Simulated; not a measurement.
Molecular dynamics of C2H8Sn (part 1 of 4)

C2H8Sn, computed with RKS PBE/def2-SVP.

It belongs to a series of runs on one base structure; here: dynamics from the start. Figures and captions count atoms from 1; the log counts them from 0 in places.

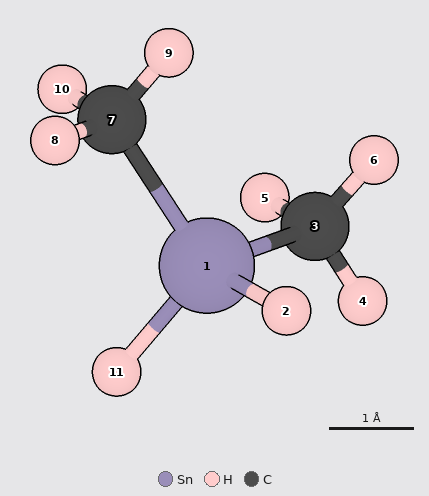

**Figure 1.** The input geometry (ball-and-stick view, seen at a tilt; atoms are numbered from 1 in the order of the input). Sticks mark near contacts.

## Input file
```yaml
crystal:
  periodic: [false, false, false]
  atoms:
    - { symbol: Sn, position_ang: [-0.032647, -0.058094, -0.108951] }
    - { symbol: H, position_ang: [-0.179786, -0.300556, 1.603988] }
    - { symbol: C, position_ang: [2.070752, 0.016592, -0.656371] }
    - { symbol: H, position_ang: [2.571197, -0.930659, -0.379457] }
    - { symbol: H, position_ang: [2.173009, 0.170349, -1.747561] }
    - { symbol: H, position_ang: [2.568334, 0.852168, -0.128043] }
    - { symbol: C, position_ang: [-1.023674, 1.794651, -0.670826] }
    - { symbol: H, position_ang: [-2.100527, 1.741779, -0.420697] }
    - { symbol: H, position_ang: [-0.570703, 2.644962, -0.125708] }
    - { symbol: H, position_ang: [-0.916481, 1.967495, -1.758895] }
    - { symbol: H, position_ang: [-0.795573, -1.393188, -0.914979] }
basis:
  gaussian: { orbitals: def2-SVP }
hamiltonian:
  xc: pbe
md:
  timestep: 0.25
  n_steps: 100
  ensemble: nvt_nose_hoover
  temperature: 300.0
  initial_velocities: maxwell_boltzmann
  seed: 789947
  masses: [{ species: H, mass: 2.014 }]
```

Hardware: 1 thread of Arm Neoverse V1, 24 GiB of memory available, shared host.

Launched with:
```bash
dft run input.yaml --threads 1 --pin off --max-ram 2048MiB --backend cpu --events-out ev --progress --plain --runs-dir out
```

## The program's output
```
Engine: dft, aarch64-unknown-linux-gnu
Functional definition: PBE
  parameter kappa = 0.804
  parameter beta = 0.06672455060314922
  exchange = pbe_x(kappa = kappa, mu = beta*pi^2/3)
  correlation = pbe_c(beta = beta)
1071 factors; their error is unknown
mean field evaluation 1: about -8016.5987 eV, gradient 7.3e1 eV
mean field evaluation 2: about -7992.3747 eV, gradient 1.1e2 eV
mean field evaluation 4: about -8030.1353 eV, gradient 4.0e0 eV
mean field evaluation 8: about -8030.1951 eV, gradient 4.0e-2 eV
mean field evaluation 16: about -8030.1704 eV, gradient 2.3e-5 eV
mean field -8030.17040315 eV, -295.1033192707 hartree, gradient 2.3e-5 eV, S^2 0.000000; 0 other end points of the search recorded, 0 dependent functions left out
the calculation of the forces begins
reference -8030.17044420 eV, -295.1033207792 hartree; 21, 21 occupied and 73, 73 virtual orbitals, 1071 factors
md step     0: t =     0.00 fs  T =   300.0 K  F+E_penalty+E_count = -8030.17040315 eV  E_kin = 0.349002 eV  conserved = -8029.82140115 eV  (25 SCF iters)
these checks for a lower state are left out or cut short: starts, cluster_reference, orbital_swaps, neighbouring_geometries, increment
1071 factors; their error is unknown
mean field -8030.16963889 eV, -295.1032911847 hartree, gradient 1.7e-5 eV, S^2 0.000000; 0 other end points of the search recorded, 0 dependent functions left out
the calculation of the forces begins
reference -8030.16967993 eV, -295.1032926931 hartree; 21, 21 occupied and 73, 73 virtual orbitals, 1071 factors
md step     1: t =     0.25 fs  T =   299.3 K  F+E_penalty+E_count = -8030.16963889 eV  E_kin = 0.348240 eV  conserved = -8029.82139867 eV  (28 SCF iters)
[... from here on the SCF iterations and repeated set-up lines of each step are left out, up to the last step ...]
md step     2: t =     0.50 fs  T =   297.4 K  F+E_penalty+E_count = -8030.16734205 eV  E_kin = 0.345949 eV  conserved = -8029.82139268 eV  (28 SCF iters)
md step     3: t =     0.75 fs  T =   294.2 K  F+E_penalty+E_count = -8030.16360585 eV  E_kin = 0.342222 eV  conserved = -8029.82138344 eV  (28 SCF iters)
md step     4: t =     1.00 fs  T =   289.9 K  F+E_penalty+E_count = -8030.15857539 eV  E_kin = 0.337204 eV  conserved = -8029.82137140 eV  (28 SCF iters)
md step     5: t =     1.25 fs  T =   284.6 K  F+E_penalty+E_count = -8030.15244080 eV  E_kin = 0.331084 eV  conserved = -8029.82135709 eV  (28 SCF iters)
md step     6: t =     1.50 fs  T =   278.6 K  F+E_penalty+E_count = -8030.14542851 eV  E_kin = 0.324088 eV  conserved = -8029.82134114 eV  (22 SCF iters)
md step     7: t =     1.75 fs  T =   272.0 K  F+E_penalty+E_count = -8030.13779109 eV  E_kin = 0.316469 eV  conserved = -8029.82132429 eV  (21 SCF iters)
md step     8: t =     2.00 fs  T =   265.2 K  F+E_penalty+E_count = -8030.12979581 eV  E_kin = 0.308491 eV  conserved = -8029.82130728 eV  (21 SCF iters)
md step     9: t =     2.25 fs  T =   258.2 K  F+E_penalty+E_count = -8030.12171277 eV  E_kin = 0.300426 eV  conserved = -8029.82129087 eV  (21 SCF iters)
md step    10: t =     2.50 fs  T =   251.5 K  F+E_penalty+E_count = -8030.11380283 eV  E_kin = 0.292533 eV  conserved = -8029.82127576 eV  (21 SCF iters)
md step    11: t =     2.75 fs  T =   245.0 K  F+E_penalty+E_count = -8030.10630607 eV  E_kin = 0.285052 eV  conserved = -8029.82126264 eV  (21 SCF iters)
md step    12: t =     3.00 fs  T =   239.1 K  F+E_penalty+E_count = -8030.09943128 eV  E_kin = 0.278191 eV  conserved = -8029.82125204 eV  (21 SCF iters)
md step    13: t =     3.25 fs  T =   233.9 K  F+E_penalty+E_count = -8030.09334702 eV  E_kin = 0.272118 eV  conserved = -8029.82124442 eV  (21 SCF iters)
md step    14: t =     3.50 fs  T =   229.5 K  F+E_penalty+E_count = -8030.08817461 eV  E_kin = 0.266955 eV  conserved = -8029.82124003 eV  (21 SCF iters)
md step    15: t =     3.75 fs  T =   225.9 K  F+E_penalty+E_count = -8030.08398372 eV  E_kin = 0.262770 eV  conserved = -8029.82123905 eV  (21 SCF iters)
md step    16: t =     4.00 fs  T =   223.1 K  F+E_penalty+E_count = -8030.08079023 eV  E_kin = 0.259580 eV  conserved = -8029.82124141 eV  (21 SCF iters)
md step    17: t =     4.25 fs  T =   221.2 K  F+E_penalty+E_count = -8030.07855694 eV  E_kin = 0.257348 eV  conserved = -8029.82124689 eV  (21 SCF iters)
md step    18: t =     4.50 fs  T =   220.0 K  F+E_penalty+E_count = -8030.07719680 eV  E_kin = 0.255987 eV  conserved = -8029.82125514 eV  (21 SCF iters)
md step    19: t =     4.75 fs  T =   219.5 K  F+E_penalty+E_count = -8030.07657829 eV  E_kin = 0.255366 eV  conserved = -8029.82126572 eV  (21 SCF iters)
md step    20: t =     5.00 fs  T =   219.5 K  F+E_penalty+E_count = -8030.07653291 eV  E_kin = 0.255317 eV  conserved = -8029.82127804 eV  (21 SCF iters)
md step    21: t =     5.25 fs  T =   219.8 K  F+E_penalty+E_count = -8030.07686400 eV  E_kin = 0.255645 eV  conserved = -8029.82129151 eV  (27 SCF iters)
md step    22: t =     5.50 fs  T =   220.2 K  F+E_penalty+E_count = -8030.07735655 eV  E_kin = 0.256134 eV  conserved = -8029.82130549 eV  (21 SCF iters)
md step    23: t =     5.75 fs  T =   220.5 K  F+E_penalty+E_count = -8030.07778759 eV  E_kin = 0.256563 eV  conserved = -8029.82131930 eV  (21 SCF iters)
md step    24: t =     6.00 fs  T =   220.7 K  F+E_penalty+E_count = -8030.07793646 eV  E_kin = 0.256711 eV  conserved = -8029.82133235 eV  (21 SCF iters)
md step    25: t =     6.25 fs  T =   220.4 K  F+E_penalty+E_count = -8030.07759474 eV  E_kin = 0.256371 eV  conserved = -8029.82134402 eV  (21 SCF iters)
md step    26: t =     6.50 fs  T =   219.5 K  F+E_penalty+E_count = -8030.07657554 eV  E_kin = 0.255356 eV  conserved = -8029.82135393 eV  (21 SCF iters)
md step    27: t =     6.75 fs  T =   217.9 K  F+E_penalty+E_count = -8030.07472121 eV  E_kin = 0.253510 eV  conserved = -8029.82136153 eV  (21 SCF iters)
md step    28: t =     7.00 fs  T =   215.5 K  F+E_penalty+E_count = -8030.07191063 eV  E_kin = 0.250710 eV  conserved = -8029.82136657 eV  (21 SCF iters)
md step    29: t =     7.25 fs  T =   212.2 K  F+E_penalty+E_count = -8030.06806425 eV  E_kin = 0.246877 eV  conserved = -8029.82136877 eV  (21 SCF iters)
md step    30: t =     7.50 fs  T =   208.0 K  F+E_penalty+E_count = -8030.06314804 eV  E_kin = 0.241979 eV  conserved = -8029.82136802 eV  (21 SCF iters)
md step    31: t =     7.75 fs  T =   202.9 K  F+E_penalty+E_count = -8030.05717558 eV  E_kin = 0.236028 eV  conserved = -8029.82136428 eV  (21 SCF iters)
md step    32: t =     8.00 fs  T =   196.9 K  F+E_penalty+E_count = -8030.05020842 eV  E_kin = 0.229085 eV  conserved = -8029.82135765 eV  (21 SCF iters)
md step    33: t =     8.25 fs  T =   190.2 K  F+E_penalty+E_count = -8030.04235457 eV  E_kin = 0.221259 eV  conserved = -8029.82134832 eV  (21 SCF iters)
md step    34: t =     8.50 fs  T =   182.8 K  F+E_penalty+E_count = -8030.03376512 eV  E_kin = 0.212700 eV  conserved = -8029.82133663 eV  (21 SCF iters)
md step    35: t =     8.75 fs  T =   175.0 K  F+E_penalty+E_count = -8030.02462895 eV  E_kin = 0.203597 eV  conserved = -8029.82132299 eV  (21 SCF iters)
md step    36: t =     9.00 fs  T =   166.9 K  F+E_penalty+E_count = -8030.01516563 eV  E_kin = 0.194167 eV  conserved = -8029.82130799 eV  (21 SCF iters)
md step    37: t =     9.25 fs  T =   158.7 K  F+E_penalty+E_count = -8030.00561652 eV  E_kin = 0.184653 eV  conserved = -8029.82129223 eV  (21 SCF iters)
md step    38: t =     9.50 fs  T =   150.7 K  F+E_penalty+E_count = -8029.99623454 eV  E_kin = 0.175307 eV  conserved = -8029.82127644 eV  (21 SCF iters)
md step    39: t =     9.75 fs  T =   143.0 K  F+E_penalty+E_count = -8029.98727282 eV  E_kin = 0.166379 eV  conserved = -8029.82126138 eV  (21 SCF iters)
md step    40: t =    10.00 fs  T =   135.9 K  F+E_penalty+E_count = -8029.97897264 eV  E_kin = 0.158112 eV  conserved = -8029.82124778 eV  (21 SCF iters)
md step    41: t =    10.25 fs  T =   129.6 K  F+E_penalty+E_count = -8029.97155161 eV  E_kin = 0.150723 eV  conserved = -8029.82123634 eV  (21 SCF iters)
md step    42: t =    10.50 fs  T =   124.1 K  F+E_penalty+E_count = -8029.96519238 eV  E_kin = 0.144392 eV  conserved = -8029.82122770 eV  (21 SCF iters)
md step    43: t =    10.75 fs  T =   119.7 K  F+E_penalty+E_count = -8029.96003275 eV  E_kin = 0.139258 eV  conserved = -8029.82122236 eV  (21 SCF iters)
md step    44: t =    11.00 fs  T =   116.4 K  F+E_penalty+E_count = -8029.95615792 eV  E_kin = 0.135405 eV  conserved = -8029.82122064 eV  (21 SCF iters)
md step    45: t =    11.25 fs  T =   114.2 K  F+E_penalty+E_count = -8029.95359521 eV  E_kin = 0.132862 eV  conserved = -8029.82122259 eV  (21 SCF iters)
md step    46: t =    11.50 fs  T =   113.1 K  F+E_penalty+E_count = -8029.95231235 eV  E_kin = 0.131595 eV  conserved = -8029.82122837 eV  (21 SCF iters)
md step    47: t =    11.75 fs  T =   113.0 K  F+E_penalty+E_count = -8029.95221789 eV  E_kin = 0.131514 eV  conserved = -8029.82123751 eV  (26 SCF iters)
md step    48: t =    12.00 fs  T =   113.9 K  F+E_penalty+E_count = -8029.95316613 eV  E_kin = 0.132474 eV  conserved = -8029.82124962 eV  (21 SCF iters)
md step    49: t =    12.25 fs  T =   115.4 K  F+E_penalty+E_count = -8029.95496420 eV  E_kin = 0.134283 eV  conserved = -8029.82126406 eV  (21 SCF iters)
md step    50: t =    12.50 fs  T =   117.5 K  F+E_penalty+E_count = -8029.95738187 eV  E_kin = 0.136711 eV  conserved = -8029.82128010 eV  (21 SCF iters)
md step    51: t =    12.75 fs  T =   119.9 K  F+E_penalty+E_count = -8029.96016332 eV  E_kin = 0.139504 eV  conserved = -8029.82129692 eV  (21 SCF iters)
md step    52: t =    13.00 fs  T =   122.4 K  F+E_penalty+E_count = -8029.96303996 eV  E_kin = 0.142394 eV  conserved = -8029.82131369 eV  (21 SCF iters)
md step    53: t =    13.25 fs  T =   124.7 K  F+E_penalty+E_count = -8029.96574365 eV  E_kin = 0.145113 eV  conserved = -8029.82132951 eV  (21 SCF iters)
md step    54: t =    13.50 fs  T =   126.7 K  F+E_penalty+E_count = -8029.96802004 eV  E_kin = 0.147408 eV  conserved = -8029.82134378 eV  (21 SCF iters)
md step    55: t =    13.75 fs  T =   128.1 K  F+E_penalty+E_count = -8029.96964007 eV  E_kin = 0.149051 eV  conserved = -8029.82135578 eV  (21 SCF iters)
md step    56: t =    14.00 fs  T =   128.8 K  F+E_penalty+E_count = -8029.97041081 eV  E_kin = 0.149848 eV  conserved = -8029.82136496 eV  (21 SCF iters)
md step    57: t =    14.25 fs  T =   128.6 K  F+E_penalty+E_count = -8029.97018393 eV  E_kin = 0.149653 eV  conserved = -8029.82137095 eV  (21 SCF iters)
md step    58: t =    14.50 fs  T =   127.5 K  F+E_penalty+E_count = -8029.96886200 eV  E_kin = 0.148366 eV  conserved = -8029.82137350 eV  (21 SCF iters)
md step    59: t =    14.75 fs  T =   125.5 K  F+E_penalty+E_count = -8029.96640236 eV  E_kin = 0.145946 eV  conserved = -8029.82137253 eV  (21 SCF iters)
md step    60: t =    15.00 fs  T =   122.4 K  F+E_penalty+E_count = -8029.96281850 eV  E_kin = 0.142406 eV  conserved = -8029.82136811 eV  (21 SCF iters)
md step    61: t =    15.25 fs  T =   118.5 K  F+E_penalty+E_count = -8029.95817896 eV  E_kin = 0.137813 eV  conserved = -8029.82136048 eV  (21 SCF iters)
md step    62: t =    15.50 fs  T =   113.7 K  F+E_penalty+E_count = -8029.95260380 eV  E_kin = 0.132287 eV  conserved = -8029.82134997 eV  (21 SCF iters)
md step    63: t =    15.75 fs  T =   108.3 K  F+E_penalty+E_count = -8029.94625895 eV  E_kin = 0.125993 eV  conserved = -8029.82133709 eV  (21 SCF iters)
md step    64: t =    16.00 fs  T =   102.4 K  F+E_penalty+E_count = -8029.93934853 eV  E_kin = 0.119134 eV  conserved = -8029.82132240 eV  (21 SCF iters)
md step    65: t =    16.25 fs  T =    96.2 K  F+E_penalty+E_count = -8029.93210547 eV  E_kin = 0.111942 eV  conserved = -8029.82130659 eV  (21 SCF iters)
md step    66: t =    16.50 fs  T =    90.0 K  F+E_penalty+E_count = -8029.92478098 eV  E_kin = 0.104668 eV  conserved = -8029.82129037 eV  (21 SCF iters)
md step    67: t =    16.75 fs  T =    83.9 K  F+E_penalty+E_count = -8029.91763300 eV  E_kin = 0.097569 eV  conserved = -8029.82127447 eV  (21 SCF iters)
md step    68: t =    17.00 fs  T =    78.1 K  F+E_penalty+E_count = -8029.91091452 eV  E_kin = 0.090897 eV  conserved = -8029.82125961 eV  (22 SCF iters)
md step    69: t =    17.25 fs  T =    73.0 K  F+E_penalty+E_count = -8029.90486195 eV  E_kin = 0.084888 eV  conserved = -8029.82124649 eV  (22 SCF iters)
md step    70: t =    17.50 fs  T =    68.6 K  F+E_penalty+E_count = -8029.89968430 eV  E_kin = 0.079751 eV  conserved = -8029.82123569 eV  (22 SCF iters)
md step    71: t =    17.75 fs  T =    65.0 K  F+E_penalty+E_count = -8029.89555372 eV  E_kin = 0.075657 eV  conserved = -8029.82122770 eV  (21 SCF iters)
md step    72: t =    18.00 fs  T =    62.5 K  F+E_penalty+E_count = -8029.89259781 eV  E_kin = 0.072733 eV  conserved = -8029.82122286 eV  (27 SCF iters)
md step    73: t =    18.25 fs  T =    61.1 K  F+E_penalty+E_count = -8029.89089409 eV  E_kin = 0.071059 eV  conserved = -8029.82122135 eV  (20 SCF iters)
md step    74: t =    18.50 fs  T =    60.7 K  F+E_penalty+E_count = -8029.89046704 eV  E_kin = 0.070658 eV  conserved = -8029.82122321 eV  (20 SCF iters)
md step    75: t =    18.75 fs  T =    61.5 K  F+E_penalty+E_count = -8029.89128763 eV  E_kin = 0.071502 eV  conserved = -8029.82122826 eV  (21 SCF iters)
md step    76: t =    19.00 fs  T =    63.2 K  F+E_penalty+E_count = -8029.89327553 eV  E_kin = 0.073512 eV  conserved = -8029.82123617 eV  (21 SCF iters)
md step    77: t =    19.25 fs  T =    65.8 K  F+E_penalty+E_count = -8029.89630385 eV  E_kin = 0.076562 eV  conserved = -8029.82124664 eV  (21 SCF iters)
md step    78: t =    19.50 fs  T =    69.2 K  F+E_penalty+E_count = -8029.90020540 eV  E_kin = 0.080485 eV  conserved = -8029.82125908 eV  (21 SCF iters)
md step    79: t =    19.75 fs  T =    73.1 K  F+E_penalty+E_count = -8029.90478129 eV  E_kin = 0.085084 eV  conserved = -8029.82127290 eV  (21 SCF iters)
md step    80: t =    20.00 fs  T =    77.5 K  F+E_penalty+E_count = -8029.90981028 eV  E_kin = 0.090139 eV  conserved = -8029.82128746 eV  (21 SCF iters)
md step    81: t =    20.25 fs  T =    82.0 K  F+E_penalty+E_count = -8029.91505891 eV  E_kin = 0.095416 eV  conserved = -8029.82130212 eV  (21 SCF iters)
md step    82: t =    20.50 fs  T =    86.5 K  F+E_penalty+E_count = -8029.92029189 eV  E_kin = 0.100681 eV  conserved = -8029.82131626 eV  (21 SCF iters)
md step    83: t =    20.75 fs  T =    90.9 K  F+E_penalty+E_count = -8029.92528198 eV  E_kin = 0.105708 eV  conserved = -8029.82132928 eV  (21 SCF iters)
md step    84: t =    21.00 fs  T =    94.8 K  F+E_penalty+E_count = -8029.92981950 eV  E_kin = 0.110287 eV  conserved = -8029.82134069 eV  (21 SCF iters)
md step    85: t =    21.25 fs  T =    98.2 K  F+E_penalty+E_count = -8029.93372065 eV  E_kin = 0.114235 eV  conserved = -8029.82135003 eV  (21 SCF iters)
md step    86: t =    21.50 fs  T =   100.9 K  F+E_penalty+E_count = -8029.93683472 eV  E_kin = 0.117401 eV  conserved = -8029.82135694 eV  (21 SCF iters)
md step    87: t =    21.75 fs  T =   102.9 K  F+E_penalty+E_count = -8029.93904995 eV  E_kin = 0.119674 eV  conserved = -8029.82136116 eV  (21 SCF iters)
md step    88: t =    22.00 fs  T =   104.0 K  F+E_penalty+E_count = -8029.94029783 eV  E_kin = 0.120984 eV  conserved = -8029.82136251 eV  (21 SCF iters)
md step    89: t =    22.25 fs  T =   104.3 K  F+E_penalty+E_count = -8029.94055583 eV  E_kin = 0.121308 eV  conserved = -8029.82136094 eV  (21 SCF iters)
md step    90: t =    22.50 fs  T =   103.7 K  F+E_penalty+E_count = -8029.93984850 eV  E_kin = 0.120671 eV  conserved = -8029.82135650 eV  (21 SCF iters)
md step    91: t =    22.75 fs  T =   102.4 K  F+E_penalty+E_count = -8029.93824680 eV  E_kin = 0.119142 eV  conserved = -8029.82134930 eV  (21 SCF iters)
md step    92: t =    23.00 fs  T =   100.4 K  F+E_penalty+E_count = -8029.93586583 eV  E_kin = 0.116837 eV  conserved = -8029.82133961 eV  (21 SCF iters)
md step    93: t =    23.25 fs  T =    97.9 K  F+E_penalty+E_count = -8029.93286065 eV  E_kin = 0.113909 eV  conserved = -8029.82132780 eV  (21 SCF iters)
md step    94: t =    23.50 fs  T =    95.0 K  F+E_penalty+E_count = -8029.92942046 eV  E_kin = 0.110548 eV  conserved = -8029.82131431 eV  (21 SCF iters)
md step    95: t =    23.75 fs  T =    91.9 K  F+E_penalty+E_count = -8029.92576117 eV  E_kin = 0.106967 eV  conserved = -8029.82129970 eV  (21 SCF iters)
md step    96: t =    24.00 fs  T =    88.9 K  F+E_penalty+E_count = -8029.92211644 eV  E_kin = 0.103400 eV  conserved = -8029.82128461 eV  (21 SCF iters)
md step    97: t =    24.25 fs  T =    86.0 K  F+E_penalty+E_count = -8029.91872756 eV  E_kin = 0.100087 eV  conserved = -8029.82126973 eV  (21 SCF iters)
md step    98: t =    24.50 fs  T =    83.6 K  F+E_penalty+E_count = -8029.91583244 eV  E_kin = 0.097267 eV  conserved = -8029.82125575 eV  (27 SCF iters)
md step    99: t =    24.75 fs  T =    81.8 K  F+E_penalty+E_count = -8029.91365432 eV  E_kin = 0.095161 eV  conserved = -8029.82124339 eV  (21 SCF iters)
these checks for a lower state are left out or cut short: starts, cluster_reference, orbital_swaps, neighbouring_geometries, increment
1071 factors; their error is unknown
mean field -8029.91239058 eV, -295.0938374838 hartree, gradient 1.0e-5 eV, S^2 0.000000; 0 other end points of the search recorded, 0 dependent functions left out
the calculation of the forces begins
reference -8029.91243202 eV, -295.0938390065 hartree; 21, 21 occupied and 73, 73 virtual orbitals, 1071 factors
1071 factors; their error is unknown
mean field evaluation 704: about -7989.3023 eV, gradient 1.1e2 eV
mean field -8029.91239058 eV, -295.0938374838 hartree, gradient 1.1e-5 eV, S^2 0.000000; 1 other end points of the search recorded, 0 dependent functions left out
the calculation of the forces begins
reference -8029.91243202 eV, -295.0938390065 hartree; 21, 21 occupied and 73, 73 virtual orbitals, 1071 factors
md step   100: t =    25.00 fs  T =    80.8 K  F+E_penalty+E_count = -8029.91239058 eV  E_kin = 0.093967 eV  conserved = -8029.82123329 eV  (27 SCF iters)
```

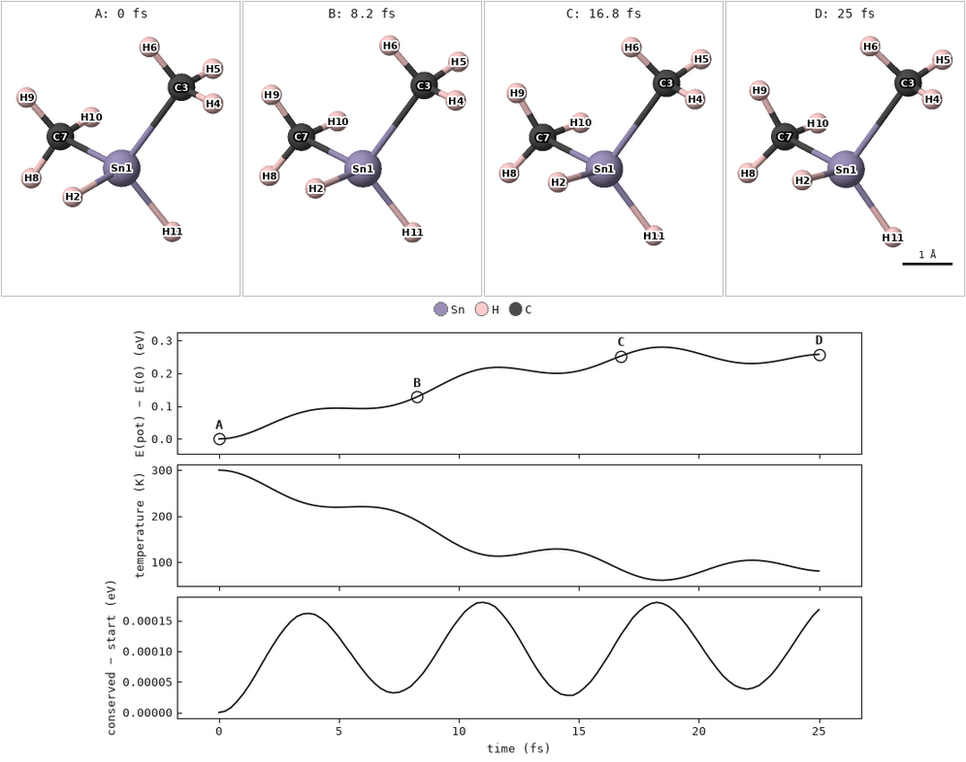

**Figure 2.** Frames of the molecular dynamics (ball-and-stick, seen at a tilt) above the curves, on which the letters mark them. The trajectory kept here has 101 frames over 25 fs. The temperature starts at 300 K, ranges from 61 to 300 K and averages 95 K over the second half. The potential energy ends 0.258 eV above its first value. The conserved quantity stays within 0.00018 eV. After an unweighted best fit of the last frame on the first, the root-mean-square displacement is 0.15 Å, and H2 has moved furthest (0.25 Å).

Run time: the PBE/def2-SVP dynamics run behind this (11 atoms in its input) took 4.5 min of wall time on one thread of Arm Neoverse V1. The machine was shared, and the program was a development build.
